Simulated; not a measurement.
# Decaying states in the gap of KLuTeS, part 2 of 3

Aim: relax a made-up compound, KLuTeS, and see how good a tunnel barrier it would be. It is built by putting Te for part of the S in the KLuS2 structure of space group R-3m, with the volume rescaled by atomic radii. The parent structure comes from the Materials Project.

r2SCAN DFT, plane waves, PAW files (the session's first sound run).

So far. Step 2 (Cell and atoms at rest): The largest force component on a free atom ends at 0.013 eV/Å.

The structure was built from a prototype and need not be the compound's stable phase.

## 3. Band edges

The energy window and the wavevectors of the next steps follow from the band edges, so these are searched first, off the mesh as well.

input.yaml reads:

```yaml
crystal:
  lattice:
    - [2.0841131684, 1.2032632988, 7.7765417783]
    - [-2.0841131684, 1.2032632988, 7.7765417783]
    - [0.0, -2.4065265976, 7.7765417783]
  atoms:
    - { symbol: K, position: [-0.0070111175, -0.0070111175, -0.0070111175] }
    - { symbol: Lu, position: [0.5088955199, 0.5088955199, 0.5088955199] }
    - { symbol: Te, position: [0.7650089399, 0.7650089399, 0.7650089399] }
    - { symbol: S, position: [0.2331066576, 0.2331066576, 0.2331066576] }
kpoints:
  mp_grid: { grid: [8, 8, 8] }
  band_path: { path: [VBM, CBM], npoints: 30 }
scf:
  occupations: { method: fixed }
hamiltonian:
  xc: r2scan
output:
  eigenvalues: true
  write_potential: true
  write_density: true
  volumetric_format: npy
  elf: true
```

On the command line:

```sh
dft run input.yaml --threads 2 --pin off --max-ram 4096MiB --backend cpu --events-out ev --progress --plain --runs-dir out
```

Numbers of over 12 decimals in the logs are rounded to 6 here.

The log of the run:

```text
[...]
Crystal: 4 atoms, lattice volume = 117.009 Å³
Basis set: ecut = 500 eV, 2981 PW (Γ), FFT grids on a1−a2, a2, −a2+a3, exchange–correlation on 128×240×128 points (64 copies of the dense FFT grid, shifted against one another)
Bands: 34, of which v1, the nominal top of the filled ones, is band 28 counted from 1 (27 counted from 0)
Symmetry: 6 space group operations
[...]
k-points: 65 of 512 (time reversal used)
[...]
SCF iter   1: F=—  HF=-24194.084875 eV  |F-HF|=—  |Δ(HF+E_count)|=         —  Δρ=5.70e-3  dr2=4.35e-2  dr2_τ=1.71e-2  ethr=1.77e-3  ⟨swp⟩=5.0  Hψ=7641  notcnv=0  defer=248
[...]
SCF iter   8: F=-24194.092058 eV  HF=-24194.092058 eV  |F-HF|=3.31e-9  |Δ(HF+E_count)|=   6.54e-8  Δρ=2.50e-6  dr2=8.97e-9  dr2_τ=5.46e-10  ethr=1.79e-10  ⟨swp⟩=10.0  Hψ=10824  notcnv=0
SCF 1 converged in 8 iterations: F = -24194.092058 eV  dr2 = 8.97e-9
[...]
NSCF: frozen V_eff on 32 k-points
[...]
SCF converged after 8 iterations
Free energy (F): -24194.092058 eV
[...]
Internal energy: -24194.092058 eV  (E = F + TS)
E sigma→0 (E₀):  -24194.092058 eV
Fermi energy:    7.839617 eV
[...]
--- Band table (eV; the first three rows and the last of 65) ---
  k-point 0: bands = [... 24 lower, 5.1397, 6.7444, 7.8396, 7.8396, 10.5105, 10.7004, 10.7004, 10.9011, ... 2 higher]
  k-point 1: bands = [... 24 lower, 5.1562, 6.6783, 7.1152, 7.6046, 10.5200, 10.8139, 11.0429, 11.3438, ... 2 higher]
  k-point 2: bands = [... 24 lower, 5.1804, 5.7223, 6.6915, 7.1970, 10.1555, 11.3403, 11.6505, 11.9025, ... 2 higher]
  k-point 64: bands = [... 24 lower, 5.1605, 5.8767, 7.7524, 7.7524, 10.7455, 10.7455, 10.8535, 11.6993, ... 2 higher]
```

The job ended after 62 s (2 threads of Arm Neoverse V2, shared host; peak memory 0.72 GiB; 2 min of CPU time).

The column dr2 measures how far the density is from self-consistency, as an energy; F and HF (Harris–Foulkes) agree once it is small.

Numbers from this step:

```
free energy         : -24194.0921 eV
Fermi energy        : 7.840 eV
gap on the k-mesh   : 1.608 eV
gap on path         : 1.608 eV, by band count; negative where bands overlap
direct gap on path  : 2.605 eV
edge places on path : 0, 0.9110 1/A along the path
```

The electronic bands at the labelled points (eV, zero at the Fermi level (highest filled level under fixed occupations); v1 is the highest filled band, c1 the lowest empty one):

| point | v4 | v3 | v2 | v1 | c1 | c2 | c3 | c4 |
| --- | --- | --- | --- | --- | --- | --- | --- | --- |
| VBM | -2.70 | -1.10 | 0.00 | 0.00 | 2.67 | 2.86 | 2.86 | 3.06 |
| CBM | -2.68 | -2.35 | -1.62 | -1.00 | 1.61 | 3.72 | 4.25 | 4.52 |

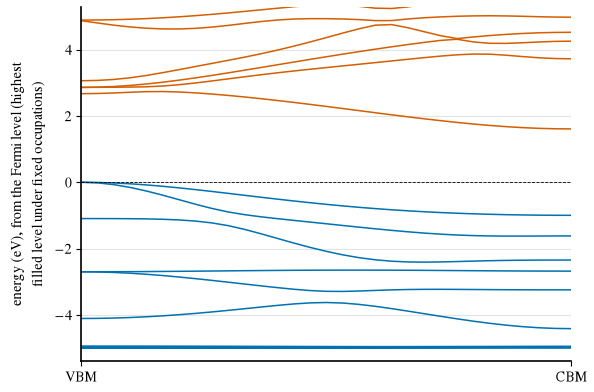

Electronic bands along the path; lines of filled and empty bands in two colours.

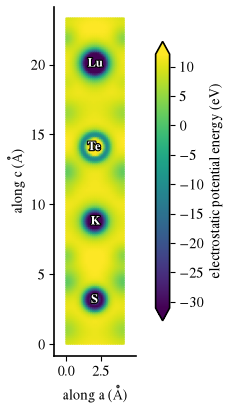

Electrostatic potential energy in the ac plane of the conventional cell at fractional y = 0.000, with atoms of K and Lu and Te and S within 0.2 Å of it. With pseudopotentials it is smooth inside the atoms' cores, unlike the true potential. The map starts off the cell's origin, so that atoms lie inside it.

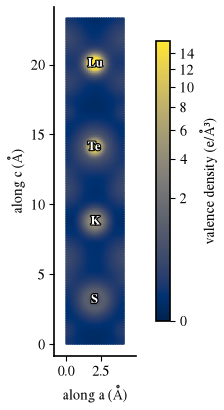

Valence density in the ac plane of the conventional cell at fractional y = 0.000, with atoms of K and Lu and Te and S within 0.2 Å of it. It is the smooth field of the valence electrons, not physical close to the nuclei. The map starts off the cell's origin, so that atoms lie inside it. The colour scale is stretched toward low values.

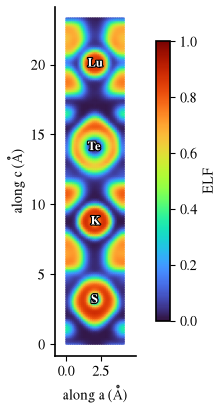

ELF in the ac plane of the conventional cell at fractional y = 0.000, with atoms of K and Lu and Te and S within 0.2 Å of it. It is the smooth field of the valence electrons, not physical close to the nuclei. The map starts off the cell's origin, so that atoms lie inside it.

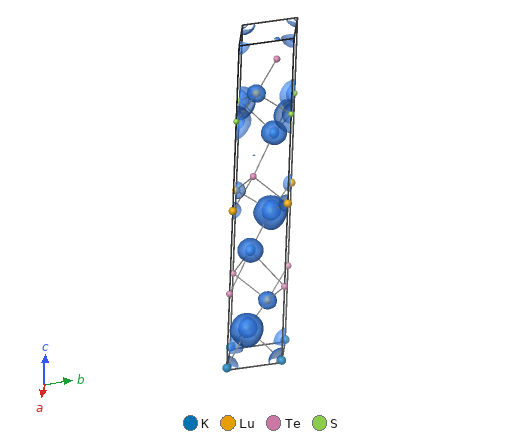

Surface of ELF = 0.8. Bonds to atoms that aren't drawn are left out.

The searched edges give 1.61 eV, as on the mesh.

## 4. Decaying states in the gap

This step: r2SCAN DFT, plane waves, PAW files; complex bands by layer matching along the plane's normal.

The same crystal is laid in a cell whose first two vectors span the (101) plane (indices of the standard conventional cell, whose axes can be ordered otherwise than in the bulk input). At fixed energy and wavevector in the plane the solver finds all kz, real and complex. A few wavevectors are listed, (0, 0) and (-0.5, 0) in units of the plane's reciprocal vectors; the slowest state needn't be among them.

input.yaml reads:

```yaml
crystal:
  lattice:
    - [8.140391409, 0.0, 0.0]
    - [1.067154509, 4.029304164, 0.0]
    - [1.067154509, 1.873335033, 3.567339051]
  atoms:
    - { symbol: K, position: [0.9789666475, 0.0070111175, 0.0070111175] }
    - { symbol: Lu, position: [0.5266865597, 0.4911044801, 0.4911044801] }
    - { symbol: Te, position: [0.2950268197, 0.2349910601, 0.2349910601] }
    - { symbol: S, position: [0.6993199728, 0.7668933424, 0.7668933424] }
kpoints:
  mp_grid: { grid: [6, 6, 6] }
scf:
  occupations: { method: fixed }
hamiltonian:
  xc: r2scan
output:
  eigenvalues: true
  transmission:
    leads: [[0, 0]]
    kpoints: [[0.0, 0.0], [-0.5, 0.0]]
    e_range: [-1.0, 2.61]
    de: 0.07
```

The log of the run:

```text
[...]
Crystal: 4 atoms, lattice volume = 117.009 Å³
Basis set: ecut = 500 eV, 2981 PW (Γ), exchange–correlation on 240×128×128 points (64 copies of the dense FFT grid, shifted against one another)
Bands: 34, of which v1, the nominal top of the filled ones, is band 28 counted from 1 (27 counted from 0)
Symmetry: 6 space group operations
[...]
k-points: 32 of 216 (time reversal used)
[...]
SCF iter   1: F=—  HF=-24194.081642 eV  |F-HF|=—  |Δ(HF+E_count)|=         —  Δρ=5.71e-3  dr2=4.41e-2  dr2_τ=1.71e-2  ethr=1.77e-3  ⟨swp⟩=5.0  Hψ=3762  notcnv=0  defer=116
[...]
SCF iter   8: F=-24194.088783 eV  HF=-24194.088783 eV  |F-HF|=3.04e-9  |Δ(HF+E_count)|=   6.48e-8  Δρ=2.45e-6  dr2=8.64e-9  dr2_τ=5.30e-10  ethr=1.79e-10  ⟨swp⟩=10.0  Hψ=5300  notcnv=0
SCF 1 converged in 8 iterations: F = -24194.088783 eV  dr2 = 8.64e-9
[...]
transmission: 6 of 12 steps passed
transmission: 12 of 12 steps passed
SCF converged after 8 iterations
Free energy (F): -24194.088783 eV
[...]
Internal energy: -24194.088783 eV  (E = F + TS)
E sigma→0 (E₀):  -24194.088783 eV
Fermi energy:    7.841489 eV
[...]
--- Band table (eV; the first three rows and the last of 32) ---
  k-point 0: bands = [... 24 lower, 5.1393, 6.7456, 7.8415, 7.8415, 10.5105, 10.6996, 10.6996, 10.9003, ... 2 higher]
  k-point 1: bands = [... 24 lower, 5.1652, 6.4379, 6.9086, 7.4688, 10.4081, 10.9753, 11.2468, 11.5286, ... 2 higher]
  k-point 2: bands = [... 24 lower, 5.1822, 5.2896, 6.4179, 6.9892, 9.9498, 11.6994, 11.9894, 12.1464, ... 2 higher]
  k-point 31: bands = [... 24 lower, 5.1601, 5.8777, 7.7543, 7.7543, 10.7447, 10.7447, 10.8528, 11.6994, ... 2 higher]
--- Transmission ---
  basis      : 343 plane waves across, 6 finite elements along
  points     : 2, as listed
  energies   : 52 from -1.000000 to 2.570000 eV about the Fermi level, 0.070000 eV apart; the leads are filled to 0.802890 eV, and channels, transmission and decay are at 0.820000 eV
  crystal 0  : K1Te1Lu1S1, at the sites [0, 0], period 3.5673 Å: whole cells are its period
    offset         : up to 0.0000 Å between an atom of the period and one for which it stands
    channels       : 0.000000e0 a spin
    conductance    : none, the energies end too early or step too widely for 300 K: set another output.transmission.e_range or a lower de, or, where they end at an eighth of basis.ecutwfc, a higher one
    slowest decay  : 0.1625 /Å at (0.0000, 0.0000)
```

Run time: 99 s. Hardware: 2 threads; peak memory 1.2 GiB; 2.9 min of CPU time.

Numbers from this step:

```
free energy                                               : -24194.0888 eV
Fermi energy                                              : 7.841 eV
gap on the k-mesh                                         : 1.606 eV
level to which the leads are filled                       : 0.8029 eV from the Fermi level
decay constant at the filling level, zone centre          : 0.1625 Å⁻¹
decay constant at the filling level, slowest listed point : 0.1625 Å⁻¹
```

K parallel (0, 0); values up to 1.5 1/Å, a degenerate pair printed once or twice; energies at which all values exceed this have no row. Im kz of the slowest decaying states against energy, zero at the highest filled level on the SCF mesh:

| energy (eV) | decay 1 (Å⁻¹) | decay 2 (Å⁻¹) | decay 3 (Å⁻¹) | decay 4 (Å⁻¹) |
| --- | --- | --- | --- | --- |
| -1.000 | 0.150 | 0.486 | 0.736 | 0.772 |
| -0.510 | 0.333 | 0.520 | 0.676 | 0.787 |
| -0.020 | 0.414 | 0.541 | 0.612 | 0.713 |
| 0.470 | 0.133 | 0.242 | 0.459 | 0.547 |
| 1.030 | 0.173 | 0.296 | 0.473 | 0.475 |
| 1.520 | 0.183 | 0.298 | 0.405 | 0.447 |
| 2.010 | 0.175 | 0.267 | 0.32 | 0.425 |
| 2.500 | 0.133 | 0.187 | 0.193 | 0.367 |

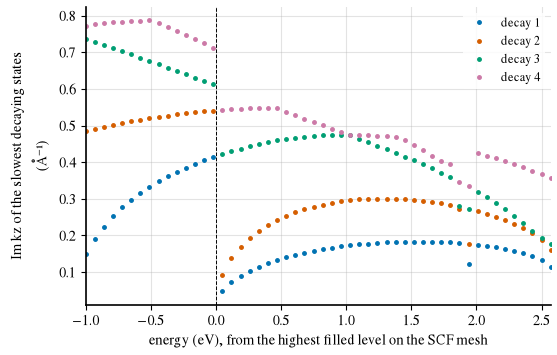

Im kz of the slowest decaying states against energy.

K parallel (0, 0). Re kz of states that move upwards against energy, zero at the highest filled level on the SCF mesh:

| energy (eV) | channel 1 (Å⁻¹) | channel 2 (Å⁻¹) |
| --- | --- | --- |
| -1.00 | -0.779 | -0.337 |
| -0.79 | -0.537 | -0.237 |
| -0.58 | -0.404 | -0.187 |
| -0.37 | -0.292 | -0.141 |
| -0.16 | -0.176 | -0.0886 |
| -0.02 | -0.0591 | -0.0303 |
| 0.05 | - | - |
| 0.26 | - | - |
| 0.47 | - | - |
| 0.68 | - | - |
| 0.89 | - | - |
| 1.10 | - | - |
| 1.31 | - | - |
| 1.52 | - | - |
| 1.73 | - | - |
| 1.94 | - | - |
| 2.15 | -0.551 | - |
| 2.36 | -0.413 | - |
| 2.57 | -0.291 | - |

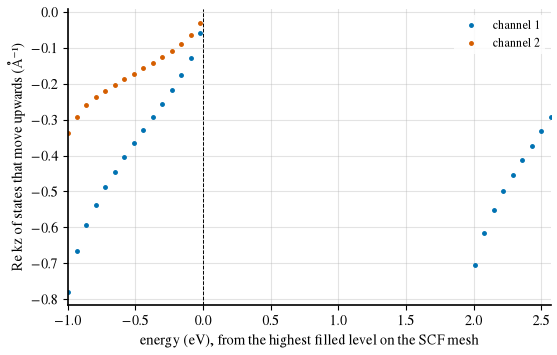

Re kz of states that move upwards against energy.

K parallel (-0.5, 0); values up to 1.5 1/Å, a degenerate pair printed once or twice; energies at which all values exceed this have no row. The Im kz of the slowest decaying states by energy, zero at the highest filled level on the SCF mesh:

| energy (eV) | decay 1 (Å⁻¹) | decay 2 (Å⁻¹) | decay 3 (Å⁻¹) | decay 4 (Å⁻¹) |
| --- | --- | --- | --- | --- |
| -1.000 | 0.0418 | 0.243 | 0.369 | 0.834 |
| -0.510 | 0.331 | 0.393 | 0.789 | 0.825 |
| -0.020 | 0.0600 | 0.114 | 0.375 | 0.400 |
| 0.470 | 0.157 | 0.278 | 0.396 | 0.399 |
| 1.030 | 0.197 | 0.327 | 0.370 | 0.415 |
| 1.520 | 0.178 | 0.208 | 0.328 | 0.387 |
| 2.010 | 0.201 | 0.297 | 0.349 | 0.439 |
| 2.500 | 0.167 | 0.221 | 0.307 | 0.429 |

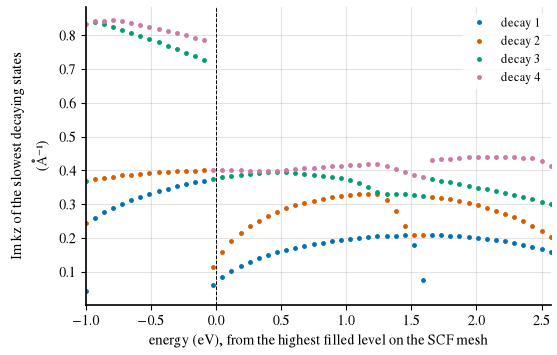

Im kz of the slowest decaying states against energy.

K parallel (-0.5, 0). Re kz of states that move upwards against energy, zero at the highest filled level on the SCF mesh:

| energy (eV) | channel 1 (Å⁻¹) | channel 2 (Å⁻¹) |
| --- | --- | --- |
| -1.0000 | -0.211 | - |
| -0.7200 | -0.421 | -0.149 |
| -0.5100 | -0.287 | -0.103 |
| -0.2300 | -0.118 | -0.0290 |
| -0.0200 | - | - |
| 0.2600 | - | - |
| 0.4700 | - | - |
| 0.7500 | - | - |
| 1.0300 | - | - |
| 1.2400 | - | - |
| 1.5200 | - | - |
| 1.7300 | -0.600 | - |
| 2.0100 | -0.420 | - |
| 2.2200 | -0.324 | - |
| 2.5000 | -0.206 | - |

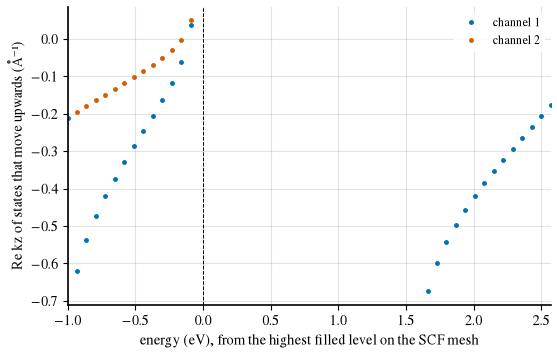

Re kz of states that move upwards, plotted against energy.

At the listed wavevectors the last open channel is at -0.02 eV and the next at +1.66 eV on the grid. At +0.82 eV, the grid energy nearest the filling level (the middle of the gap on the SCF mesh), the slowest state at the listed wavevectors decays with κ = 0.163 Å⁻¹, its amplitude falling by e over 6.2 Å. Through 1 nm of this crystal that state's transmission falls by exp(−2 × 0.163 Å⁻¹ × 10 Å) = 0.039.

## 5. Band edges at another level, cutoff 1250 eV

This step: r2SCAN DFT, plane waves, norm-conserving files.

The edges again with norm-conserving files, at the same atoms. Against that run the cutoff is 1250 eV against 500.

input.yaml reads:

```yaml
crystal:
  lattice:
    - [2.0841131684, 1.2032632988, 7.7765417783]
    - [-2.0841131684, 1.2032632988, 7.7765417783]
    - [0.0, -2.4065265976, 7.7765417783]
  atoms:
    - { symbol: K, position: [-0.0070111175, -0.0070111175, -0.0070111175] }
    - { symbol: Lu, position: [0.5088955199, 0.5088955199, 0.5088955199] }
    - { symbol: Te, position: [0.7650089399, 0.7650089399, 0.7650089399] }
    - { symbol: S, position: [0.2331066576, 0.2331066576, 0.2331066576] }
kpoints:
  mp_grid: { grid: [8, 8, 8] }
  band_path: { path: [VBM, CBM], npoints: 30 }
scf:
  occupations: { method: fixed }
hamiltonian:
  xc: r2scan
  pseudopotentials: { kind: nc }
output:
  eigenvalues: true
```

The log of the run:

```text
[...]
Crystal: 4 atoms, lattice volume = 117.009 Å³
Basis set: ecut = 1250 eV, 11697 PW (Γ), FFT grids on a1−a3, a2−a3, a3
Bands: 34, of which v1, the nominal top of the filled ones, is band 28 counted from 1 (27 counted from 0)
Symmetry: 6 space group operations
[...]
k-points: 65 of 512 (time reversal used)
[...]
SCF iter   1: F=—  HF=-10920.134473 eV  |F-HF|=—  |Δ(HF+E_count)|=         —  Δρ=4.58e-2  dr2=2.42e0  dr2_τ=3.21e0  ethr=3.10e-3  ⟨swp⟩=10.7  Hψ=10555  notcnv=0  defer=253
[...]
SCF iter   9: F=-10919.524672 eV  HF=-10919.524672 eV  |F-HF|=1.70e-8  |Δ(HF+E_count)|=   3.87e-7  Δρ=7.07e-6  dr2=4.97e-8  dr2_τ=4.68e-8  ethr=1.79e-10  ⟨swp⟩=29.3  Hψ=23426  notcnv=0
SCF 1 converged in 9 iterations: F = -10919.524672 eV  dr2 = 4.97e-8
[...]
SCF converged after 9 iterations
Free energy (F): -10919.524672 eV
[...]
Internal energy: -10919.524672 eV  (E = F + TS)
E sigma→0 (E₀):  -10919.524672 eV
Fermi energy:    8.205263 eV
[...]
--- Band table (eV; the first three rows and the last of 65) ---
  k-point 0: bands = [... 24 lower, 5.5053, 7.1082, 8.2053, 8.2053, 10.8782, 11.0692, 11.0692, 11.2679, ... 2 higher]
  k-point 1: bands = [... 24 lower, 5.5215, 7.0425, 7.4811, 7.9706, 10.8884, 11.1819, 11.4112, 11.7105, ... 2 higher]
  k-point 2: bands = [... 24 lower, 5.5453, 6.0882, 7.0565, 7.5634, 10.5239, 11.7087, 12.0185, 12.2699, ... 2 higher]
  k-point 64: bands = [... 24 lower, 5.5260, 6.2416, 8.1184, 8.1184, 11.1143, 11.1143, 11.2203, 12.0682, ... 2 higher]
```

It took 3.6 min on 2 threads; peak memory 1.1 GiB; 7.1 min of CPU time.

This step gave:

* free energy: -10919.5247 eV
* Fermi energy: 8.205 eV
* gap on the k-mesh: 1.611 eV
* gap on path: 1.611 eV, by band count; negative where bands overlap
* direct gap on path: 2.608 eV

Electronic bands along the path, in eV, zero at the Fermi level (highest filled level under fixed occupations); v1 is the highest filled band, c1 the lowest empty one:

| point | v4 | v3 | v2 | v1 | c1 | c2 | c3 | c4 |
| --- | --- | --- | --- | --- | --- | --- | --- | --- |
| VBM | -2.70 | -1.10 | 0.00 | 0.00 | 2.67 | 2.86 | 2.86 | 3.06 |
| CBM | -2.68 | -2.34 | -1.62 | -1.00 | 1.61 | 3.72 | 4.26 | 4.53 |

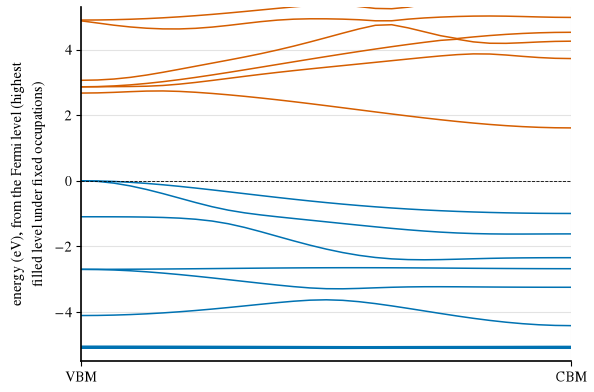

Electronic bands along the path; lines of filled and empty bands in two colours.

The searched edges give 1.61 eV, as on the mesh.

(Continued in part 3 of 3.)

[Logs are printed without paths, hosts, clocks, repeated set-up lines and the standing remarks that a program may print on its own settings, such as how far it seeks lower states.]

[Hosts, paths, dates, database ids (printed as entryN), source tags and the programs' standing remarks are cut or masked in the printed files.]
